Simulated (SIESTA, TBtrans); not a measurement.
# Green-function transport: 5 atomic layers of GaP(001), P-terminated, between Pt(100) leads (relaxed at zero bias, lead layers held), part 2 of 3

Which level of theory is enough for the transmission of 5 atomic layers of GaP(001), P-terminated, between Pt(100) leads (relaxed at zero bias, lead layers held)? The current runs along the third cell vector; the first and last atoms are layers of the leads.

SIESTA 5.4.2 and TBtrans 5.4.2; PBE, numerical atomic orbitals (DZP), PseudoDojo norm-conserving files converted to PSML; other levels are named step by step (the session's first sound run).

So far. Step 2 (Relaxing the channel): The path lists 4 of the run's 5 geometries; the energy of the last one is missing from the table. From the first geometry to the last the energy changes by -0.410 eV.

## 3. The electrode

This step: PBE, numerical atomic orbitals (DZP), PseudoDojo norm-conserving files converted to PSML; periodic bulk run (SIESTA 5.4.2).

System of this step: principal layer of the lead. The cell holds 8 atoms: 8 Pt. Cell: a = 3.970 Å, b = 3.970 Å, c = 7.940 Å, α = 90.0°, β = 90.0°, γ = 90.0°. The structure's axis is c.

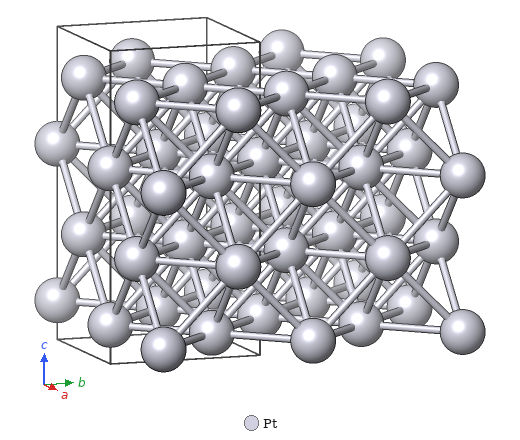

The cell of this step (platinum light grey). 2×2×1 cells are drawn. Some periodic images of atoms are drawn too.

First the electrode alone: a periodic run of one principal layer, saved for the self-energies. Its Fermi level is the reference for all that follows.

ELEC.fdf reads:

```
SystemLabel ELEC
NumberOfAtoms 8
NumberOfSpecies 3
%block ChemicalSpeciesLabel
  1 78 Pt
  2 15 P
  3 31 Ga
%endblock ChemicalSpeciesLabel
LatticeConstant 1.0 Ang
%block LatticeVectors
  3.970000 0.000000 0.000000
  0.000000 3.970000 0.000000
  0.000000 0.000000 7.940000
%endblock LatticeVectors
AtomicCoordinatesFormat Ang
%block AtomicCoordinatesAndAtomicSpecies
  0.000000 0.000000 0.992500 1
  1.985000 1.985000 0.992500 1
  1.985000 0.000000 2.977500 1
  0.000000 1.985000 2.977500 1
  0.000000 0.000000 4.962500 1
  1.985000 1.985000 4.962500 1
  1.985000 0.000000 6.947500 1
  0.000000 1.985000 6.947500 1
%endblock AtomicCoordinatesAndAtomicSpecies
XC.Functional GGA
XC.Authors PBE
PAO.BasisSize DZP
PAO.EnergyShift 0.01 Ry
PAO.SplitNorm 0.15
Mesh.Cutoff 300 Ry
ElectronicTemperature 300 K
Spin non-polarized
MaxSCFIterations 200
SCF.MustConverge true
SCF.DM.Tolerance 0.0001
SCF.H.Tolerance 0.001 eV
SCF.Mixer.Method Pulay
SCF.Mixer.Weight 0.05
SCF.Mixer.History 10
WriteMullikenPop 1
%block kgrid.MonkhorstPack
  8 0 0 0.0
  0 8 0 0.0
  0 0 12 0.0
%endblock kgrid.MonkhorstPack
Diag.ParallelOverK true
TS.HS.Save true
TS.DE.Save true
```

On the command line:

```bash
$ OMP_NUM_THREADS=1 mpirun -n 4 siesta ELEC.fdf > periodic.lead.out
```

Log:

```text
[set-up: chosen lines alone; mixer, timer, moment and ruler lines and repeats of a warning are left out throughout]
                           *  WELCOME TO SIESTA  *
reinit: Reading from file ELEC.fdf
reinit: System Label: ELEC
Semicore shell(s) with  8 electrons included in the valence for Pt
Semicore shell(s) with 10 electrons included in the valence for Ga
%block PAO.Basis                 # Define Basis set
# WARNING: This information might be incomplete!
Pt                    5                    # Species label, number of l-shells
 n=5   0   1                         # n, l, Nzeta
   2.496
   1.000
 n=6   0   2                         # n, l, Nzeta
   6.393      4.658
   1.000      1.000
 n=5   1   1                         # n, l, Nzeta
   2.949
   1.000
 n=6   1   1                         # n, l, Nzeta
   6.393
   1.000
 n=5   2   2                         # n, l, Nzeta
   4.859      3.270
   1.000      1.000
P                     2                    # Species label, number of l-shells
 n=3   0   2                         # n, l, Nzeta
   4.859      3.414
   1.000      1.000
 n=3   1   2 P   1                   # n, l, Nzeta, Polarization, NzetaPol
   6.081      4.321
   1.000      1.000
Ga                    4                    # Species label, number of l-shells
 n=4   0   2                         # n, l, Nzeta
   5.761      4.135
   1.000      1.000
 n=4   1   2                         # n, l, Nzeta
   7.969      5.866
   1.000      1.000
 n=3   2   1                         # n, l, Nzeta
   3.094
   1.000
 n=4   2   1                         # n, l, Nzeta
   7.969
   1.000
%endblock PAO.Basis
siesta: System type = bulk
initatomlists: Number of atoms, orbitals, and projectors:      8   152   256
redata: Spin configuration                          = none
redata: Mesh Cutoff                                 =   300.0000 Ry
redata: Max. number of SCF Iter                     =      200
Total number of electrons:   144.000000
siesta: k-grid: Number of k-points = 424
Attempting to read DM from file... Failed...
InitMesh: MESH = 48 x 48 x 90 = 207360
InitMesh: Mesh cutoff (required, used) =   300.000   355.096 Ry
[...]
iscf     Eharris(eV)        E_KS(eV)     FreeEng(eV)     dDmax    Ef(eV) dHmax(eV)
   scf:    1   -28371.127374   -28402.120645   -28402.149347  1.024533  0.466691  9.488851
   scf:    2   -28409.007989   -28405.614736   -28405.644279  0.077536  0.211273  8.510720
   scf:    3   -28426.274393   -28419.865586   -28419.902505  0.588561 -2.044163  0.101860
   scf:    4   -28419.871325   -28419.872344   -28419.909076  0.014690 -1.982768  0.155258
   scf:    5   -28419.874592   -28419.873745   -28419.911260  0.011533 -2.054573  0.011317
   scf:    6   -28419.873746   -28419.873746   -28419.911264  0.000118 -2.055221  0.009503
   scf:    7   -28419.873738   -28419.873744   -28419.911273  0.000676 -2.060501  0.000355
mix: Pulay -- inversion failed, > SVD [rank/size] 3 / 6
   scf:    8   -28419.873744   -28419.873744   -28419.911273  0.000019 -2.060435  0.000077
SCF Convergence by DM+H criterion
max |DM_out - DM_in|         :     0.0000192685
max |H_out - H_in|      (eV) :     0.0000774602
SCF cycle converged after 8 iterations
[...]
siesta: E_KS(eV) =           -28419.8737
[...]
Max    0.005025    constrained
[...]
siesta: Final energy (eV):
siesta:  Band Struct. =   -4672.665856
siesta:       Kinetic =    8100.713364
siesta:       Hartree =    4254.473955
siesta:         Edftu =       0.000000
siesta:       Eso     =       0.000000
siesta:    Ext. field =       0.000000
siesta:         Exch. =   -4855.865259
siesta:         Corr. =    -313.940213
siesta:     Bulk bias =       0.000000
siesta:   Exch.-corr. =   -5169.805471
siesta:  Ion-electron =  -17576.542012
siesta:       Ion-ion =  -18028.713580
siesta:       Ekinion =       0.000000
siesta: D3 dispersion =       0.000000
siesta:         Total =  -28419.873744
siesta:         Fermi =      -2.060435
[...]
WARNING: BASIS_ENTHALPY and BASIS_HARRIS_ENTHALPY files are deprecated. They will be removed in future releases.
[...]
Mulliken Atomic Populations:
Atom #   charge [q] valence [e]  Species
     1    -0.000000   18.000000  Pt
     2     0.000000   18.000000  Pt
     3    -0.000000   18.000000  Pt
     4     0.000000   18.000000  Pt
     5    -0.000000   18.000000  Pt
     6     0.000000   18.000000  Pt
     7    -0.000000   18.000000  Pt
     8     0.000000   18.000000  Pt
--------------------
 Total     0.000000
[...]
Job completed
Job completed
```

The job ended after 34 s (4 MPI ranks of Intel Xeon Platinum 8259CL at 2.50GHz (Skylake/Cascade Lake), shared host; peak memory 0.87 GiB).

This step gave:

```yaml
free_energy: -28419.9113 eV
fermi_energy: -2.060 eV
orbitals: 152
largest_coupling_past_the_next_principal_layer: 0 eV
```

SIESTA lists orbital radii in bohr. The longest on the lead's atoms, 6.39 bohr, is 3.38 Å, so two such orbitals overlap up to 6.77 Å; the nearest atoms of layers two apart are 10.12 Å apart. The projectors of the pseudopotentials let the Hamiltonian reach a little farther than the overlap.

A principal layer may touch only the next one. The stored Hamiltonian has no element past the next layer.

## 4. Self-consistent junction, 0 V, case PBE, DZP, periodic

This step: PBE, numerical atomic orbitals (DZP), PseudoDojo norm-conserving files converted to PSML; periodic run of the junction (SIESTA 5.4.2).

System of this step: 5 atomic layers of GaP(001), P-terminated, between Pt(100) leads as built, then relaxed. The cell holds 31 atoms: 26 Pt, 3 P and 2 Ga. Its edges and angles: a = 3.970 Å, b = 3.970 Å, c = 32.308 Å, α = 90.0°, β = 90.0°, γ = 90.0°. Regions: left electrode layer, 8 atoms (8 Pt); scattering region, 15 atoms (10 Pt, 3 P and 2 Ga); right electrode layer, 8 atoms (8 Pt). The structure's axis is c.

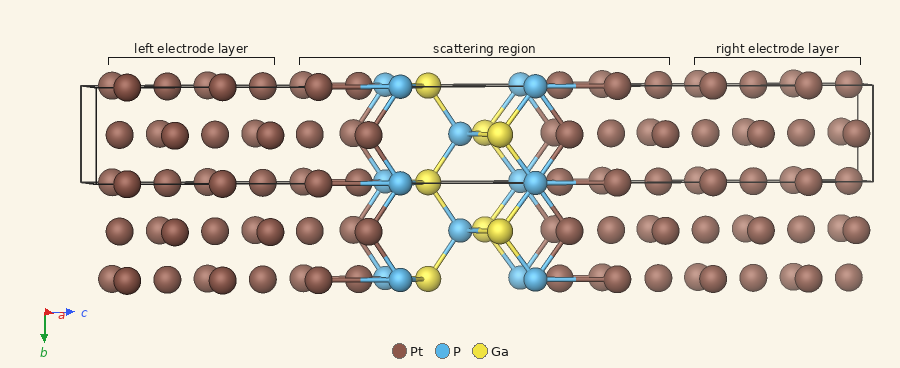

The cell of this step (platinum brown, phosphorus blue, gallium yellow). 1×2×1 cells are drawn. Some periodic images of atoms are drawn too.

The junction runs as a periodic cell, and its Hamiltonian is saved for the transmission.

DEV.fdf reads:

```
SystemLabel DEV
NumberOfAtoms 31
NumberOfSpecies 3
%block ChemicalSpeciesLabel
  1 78 Pt
  2 15 P
  3 31 Ga
%endblock ChemicalSpeciesLabel
LatticeConstant 1.0 Ang
%block LatticeVectors
  3.970000 0.000000 0.000000
  0.000000 3.970000 0.000000
  0.000000 0.000000 32.308392
%endblock LatticeVectors
AtomicCoordinatesFormat Ang
%block AtomicCoordinatesAndAtomicSpecies
  0.000000 0.000000 0.992500 1
  1.985000 1.985000 0.992500 1
  1.985000 0.000000 2.977500 1
  0.000000 1.985000 2.977500 1
  0.000000 0.000000 4.962500 1
  1.985000 1.985000 4.962500 1
  1.985000 0.000000 6.947500 1
  0.000000 1.985000 6.947500 1
  -0.000000 0.000000 8.950896 1
  1.985000 1.985000 8.898084 1
  1.985000 0.000000 10.936410 1
  -0.000000 1.985000 11.030363 1
  -0.000000 0.000000 12.351038 2
  1.985000 0.000000 13.824268 3
  1.985000 1.985000 15.161470 2
  0.000000 1.985000 16.498203 3
  -0.000000 0.000000 17.972158 2
  1.985000 -0.000000 19.292230 1
  0.000000 1.985000 19.386283 1
  -0.000000 0.000000 21.376341 1
  1.985000 1.985000 21.431757 1
  1.985000 -0.000000 23.397065 1
  -0.000000 1.985000 23.380190 1
  0.000000 0.000000 25.360892 1
  1.985000 1.985000 25.360892 1
  1.985000 0.000000 27.345892 1
  0.000000 1.985000 27.345892 1
  0.000000 0.000000 29.330892 1
  1.985000 1.985000 29.330892 1
  1.985000 0.000000 31.315892 1
  0.000000 1.985000 31.315892 1
%endblock AtomicCoordinatesAndAtomicSpecies
XC.Functional GGA
XC.Authors PBE
PAO.BasisSize DZP
PAO.EnergyShift 0.01 Ry
PAO.SplitNorm 0.15
Mesh.Cutoff 300 Ry
ElectronicTemperature 300 K
Spin non-polarized
MaxSCFIterations 200
SCF.MustConverge true
SCF.DM.Tolerance 0.0001
SCF.H.Tolerance 0.001 eV
SCF.Mixer.Method Pulay
SCF.Mixer.Weight 0.05
SCF.Mixer.History 10
WriteMullikenPop 1
%block kgrid.MonkhorstPack
  8 0 0 0.0
  0 8 0 0.0
  0 0 2 0.0
%endblock kgrid.MonkhorstPack
%block TS.Elecs
  Left
  Right
%endblock TS.Elecs
%block TS.Elec.Left
  HS ELEC.TSHS
  DM-init bulk
  chemical-potential Left
  semi-inf-direction -A3
  electrode-position 1
  bulk true
  Eta 0.0001 eV
  Out-of-core true
  tbt.Out-of-core false
%endblock TS.Elec.Left
%block TS.Elec.Right
  HS ELEC.TSHS
  DM-init bulk
  chemical-potential Right
  semi-inf-direction +A3
  electrode-position end -1
  bulk true
  Eta 0.0001 eV
  Out-of-core true
  tbt.Out-of-core false
%endblock TS.Elec.Right
%block TS.ChemPots
  Left
  Right
%endblock TS.ChemPots
%block TS.ChemPot.Left
  mu V/2
  contour.eq
    begin
      C-Left
      T-Left
    end
%endblock TS.ChemPot.Left
%block TS.Contour.C-Left
  part circle
  from -120.0 eV + V/2 to -10 kT + V/2
  points 40
  method g-legendre
%endblock TS.Contour.C-Left
%block TS.Contour.T-Left
  part tail
  from prev to inf
  points 10
  method g-fermi
%endblock TS.Contour.T-Left
%block TS.ChemPot.Right
  mu -V/2
  contour.eq
    begin
      C-Right
      T-Right
    end
%endblock TS.ChemPot.Right
%block TS.Contour.C-Right
  part circle
  from -120.0 eV - V/2 to -10 kT - V/2
  points 40
  method g-legendre
%endblock TS.Contour.C-Right
%block TS.Contour.T-Right
  part tail
  from prev to inf
  points 10
  method g-fermi
%endblock TS.Contour.T-Right
TS.Elecs.Neglect.Principal true
TS.Contours.Eq.Pole 2.5 eV
%block TS.Contours.nEq
  neq
%endblock TS.Contours.nEq
%block TS.Contour.nEq.neq
  part line
  from -|V|/2 - 5 kT to |V|/2 + 5 kT
  delta 0.02 eV
  method mid-rule
%endblock TS.Contour.nEq.neq
Diag.ParallelOverK true
SaveElectrostaticPotential true
DM.UseSaveDM true
SolutionMethod diagon
TS.HS.Save true
```

On the command line:

```bash
$ OMP_NUM_THREADS=1 mpirun -n 4 siesta DEV.fdf > periodic.scf0.out
```

Log:

```text
[set-up: chosen lines alone; mixer, timer, moment and ruler lines and repeats of a warning are left out throughout]
                           *  WELCOME TO SIESTA  *
reinit: Reading from file DEV.fdf
reinit: System Label: DEV
Semicore shell(s) with  8 electrons included in the valence for Pt
Semicore shell(s) with 10 electrons included in the valence for Ga
# WARNING: This information might be incomplete!
siesta: System type = bulk
initatomlists: Number of atoms, orbitals, and projectors:     31   569   922
redata: Spin configuration                          = none
redata: Mesh Cutoff                                 =   300.0000 Ry
redata: Max. number of SCF Iter                     =      200
Total number of electrons:   509.000000
siesta: k-grid: Number of k-points = 77
Attempting to read DM from file... Failed...
InitMesh: MESH = 48 x 48 x 360 = 829440
InitMesh: Mesh cutoff (required, used) =   300.000   343.144 Ry
[...]
iscf     Eharris(eV)        E_KS(eV)     FreeEng(eV)     dDmax    Ef(eV) dHmax(eV)
   scf:    1   -93306.505420   -95832.719920   -95832.812182  1.077336  0.253947241.153613
   scf:    2    11512.891043   -64455.690994   -64455.732154 10.145953  0.802294**********
   scf:    3   -95428.840011   -96869.797930   -96869.872904 10.246391 -0.691255 79.039089
   scf:    4   -95788.635307   -96748.883811   -96748.983858  0.493594 -0.644524115.638282
   scf:    5   -95775.551276   -96601.406875   -96601.490567  0.376491 -0.762194145.712323
   scf:    6   -96998.366719   -97045.251083   -97045.349875  0.275233 -0.829756 26.739094
   scf:    7   -96975.766244   -97042.990678   -97043.086483  0.189570 -1.064993 30.311885
   scf:    8   -96304.276511   -96766.652616   -96766.736109  0.389009 -1.777872105.954261
   scf:    9   -96982.553517   -96881.142520   -96881.236512  0.061722 -1.811379 84.507782
   scf:   10   -97080.272845   -97009.079849   -97009.185461  0.219933 -2.269135 58.098249
   scf:   11   -97080.702716   -97088.303496   -97088.408436  0.109268 -2.278588  9.570739
   scf:   12   -97084.790982   -97088.607937   -97088.716746  0.041245 -2.287698  9.118364
   scf:   13   -97089.022835   -97088.989541   -97089.098858  0.021916 -2.325112  9.337161
   scf:   14   -97091.079081   -97091.071010   -97091.179227  0.017297 -2.333577  1.142832
   scf:   15   -97090.871776   -97091.024357   -97091.132649  0.005220 -2.344139  2.143377
   scf:   16   -97091.129487   -97091.135172   -97091.243896  0.004083 -2.349364  0.745353
   scf:   17   -97091.141392   -97091.145830   -97091.255007  0.007216 -2.371849  0.667872
   scf:   18   -97091.155935   -97091.159515   -97091.268687  0.003135 -2.377459  0.274060
   scf:   19   -97091.164785   -97091.164145   -97091.273469  0.001986 -2.375042  0.179814
   scf:   20   -97091.160512   -97091.164611   -97091.273992  0.002136 -2.375655  0.324677
   scf:   21   -97091.166736   -97091.167167   -97091.276779  0.001499 -2.376969  0.077373
   scf:   22   -97091.167652   -97091.167509   -97091.277243  0.000922 -2.379117  0.058615
   scf:   23   -97091.167163   -97091.167444   -97091.277217  0.000453 -2.380843  0.075221
   scf:   24   -97091.167457   -97091.167525   -97091.277379  0.000423 -2.382319  0.029113
   scf:   25   -97091.167495   -97091.167525   -97091.277430  0.000645 -2.384769  0.016311
   scf:   26   -97091.167467   -97091.167501   -97091.277431  0.000209 -2.385670  0.018839
   scf:   27   -97091.167512   -97091.167509   -97091.277445  0.000106 -2.386002  0.011206
   scf:   28   -97091.167524   -97091.167518   -97091.277457  0.000141 -2.386094  0.012894
   scf:   29   -97091.167521   -97091.167522   -97091.277475  0.000331 -2.386415  0.006916
   scf:   30   -97091.167513   -97091.167518   -97091.277481  0.000167 -2.386624  0.005183
   scf:   31   -97091.167498   -97091.167509   -97091.277485  0.000192 -2.386953  0.003773
   scf:   32   -97091.167490   -97091.167500   -97091.277489  0.000092 -2.387174  0.003475
   scf:   33   -97091.167494   -97091.167497   -97091.277489  0.000026 -2.387256  0.002497
   scf:   34   -97091.167490   -97091.167494   -97091.277490  0.000032 -2.387338  0.002311
   scf:   35   -97091.167494   -97091.167494   -97091.277490  0.000007 -2.387330  0.002256
   scf:   36   -97091.167492   -97091.167493   -97091.277490  0.000009 -2.387368  0.001875
   scf:   37   -97091.167491   -97091.167492   -97091.277490  0.000045 -2.387486  0.001098
   scf:   38   -97091.167491   -97091.167491   -97091.277490  0.000012 -2.387524  0.000406
SCF Convergence by DM+H criterion
max |DM_out - DM_in|         :     0.0000115587
max |H_out - H_in|      (eV) :     0.0004055190
SCF cycle converged after 38 iterations
[...]
siesta: E_KS(eV) =           -97091.1675
[...]
Max    0.297897    constrained
[...]
siesta: Final energy (eV):
siesta:  Band Struct. =  -15884.653761
siesta:       Kinetic =   29961.021795
siesta:       Hartree =   72743.105290
siesta:         Edftu =       0.000000
siesta:       Eso     =       0.000000
siesta:    Ext. field =       0.000000
siesta:         Exch. =  -17014.213988
siesta:         Corr. =   -1098.517119
siesta:     Bulk bias =       0.000000
siesta:   Exch.-corr. =  -18112.731108
siesta:  Ion-electron = -178367.088612
siesta:       Ion-ion =   -3315.474857
siesta:       Ekinion =       0.000000
siesta: D3 dispersion =       0.000000
siesta:         Total =  -97091.167491
siesta:         Fermi =      -2.387524
siesta: Atomic forces (eV/Ang):
siesta:      1    0.000000   -0.000000    0.075606
siesta:      2   -0.000000   -0.000000   -0.032904
siesta:      3   -0.000000    0.000000   -0.021541
siesta:      4   -0.000000    0.000000    0.061343
siesta:      5   -0.000000   -0.000000   -0.167098
siesta:      6   -0.000000    0.000000    0.146290
siesta:      7   -0.000000   -0.000000   -0.050079
siesta:      8    0.000000    0.000000   -0.297897
siesta:      9   -0.000000    0.000000    0.092806
siesta:     10   -0.000000    0.000000    0.045716
siesta:     11   -0.000000   -0.000000    0.003149
siesta:     12   -0.000000   -0.000000    0.126929
siesta:     13   -0.000000   -0.000000    0.069488
siesta:     14   -0.000000   -0.000000   -0.069499
siesta:     15   -0.000000    0.000000   -0.001175
siesta:     16    0.000000   -0.000000    0.074990
siesta:     17    0.000000    0.000000   -0.068745
siesta:     18   -0.000000    0.000000   -0.088845
siesta:     19   -0.000000   -0.000000    0.042053
siesta:     20    0.000000   -0.000000   -0.068239
siesta:     21   -0.000000    0.000000   -0.030052
siesta:     22    0.000000   -0.000000    0.037125
siesta:     23   -0.000000   -0.000000   -0.017509
siesta:     24   -0.000000    0.000000    0.269832
siesta:     25    0.000000   -0.000000   -0.038549
siesta:     26   -0.000000    0.000000   -0.072410
siesta:     27    0.000000   -0.000000    0.021917
siesta:     28    0.000000   -0.000000   -0.070291
siesta:     29   -0.000000   -0.000000    0.038734
siesta:     30   -0.000000    0.000000    0.029321
siesta:     31   -0.000000   -0.000000   -0.018231
siesta: ----------------------------------------
siesta:    Tot   -0.000000    0.000000    0.022236
[...]
WARNING: BASIS_ENTHALPY and BASIS_HARRIS_ENTHALPY files are deprecated. They will be removed in future releases.
[...]
Mulliken Atomic Populations:
Atom #   charge [q] valence [e]  Species
     1    -0.000703   18.000703  Pt
     2     0.000123   17.999877  Pt
     3     0.000682   17.999318  Pt
     4    -0.000468   18.000468  Pt
     5     0.002856   17.997144  Pt
     6    -0.003143   18.003143  Pt
     7    -0.005830   18.005830  Pt
     8    -0.004766   18.004766  Pt
     9    -0.036007   18.036007  Pt
    10    -0.033801   18.033801  Pt
    11     0.146229   17.853771  Pt
    12     0.063985   17.936015  Pt
    13     0.053149    4.946851  P
    14    -0.345641   13.345641  Ga
    15     0.327545    4.672455  P
    16    -0.345418   13.345418  Ga
    17     0.052595    4.947405  P
    18     0.062871   17.937129  Pt
    19     0.145442   17.854558  Pt
    20    -0.034046   18.034046  Pt
    21    -0.031267   18.031267  Pt
    22    -0.005603   18.005603  Pt
    23    -0.006358   18.006358  Pt
    24     0.001408   17.998592  Pt
    25    -0.004339   18.004339  Pt
    26     0.000137   17.999863  Pt
    27     0.001469   17.998531  Pt
    28    -0.000498   18.000498  Pt
    29     0.000348   17.999652  Pt
    30    -0.000441   18.000441  Pt
    31    -0.000510   18.000510  Pt
--------------------
 Total    -0.000000
[...]
Job completed
Job completed
```

Wall time 16 min (4 MPI ranks); peak memory 1.5 GiB.

Numbers from this step:

* free energy: -97091.2775 eV
* Fermi energy: -2.388 eV
* orbitals: 569
* lead step: 0.006354 eV

This run is periodic; the leads' self-energies come in only at the next step. Counted from each run's Fermi level, the end layer's on-site energies lie 0.0064 eV from those of the bulk electrode, a small step on average.

(Continued in part 3 of 3.)

[Logs are printed without paths, hosts, clocks, repeated set-up lines and the standing remarks that a program may print on its own settings, such as how far it seeks lower states.]

[Hosts, paths, dates, database ids (printed as entryN), source tags and the programs' standing remarks are cut or masked in the printed files.]

[The hand estimate by Mott's formula is printed only where it lies within 25 % of the full integral.]
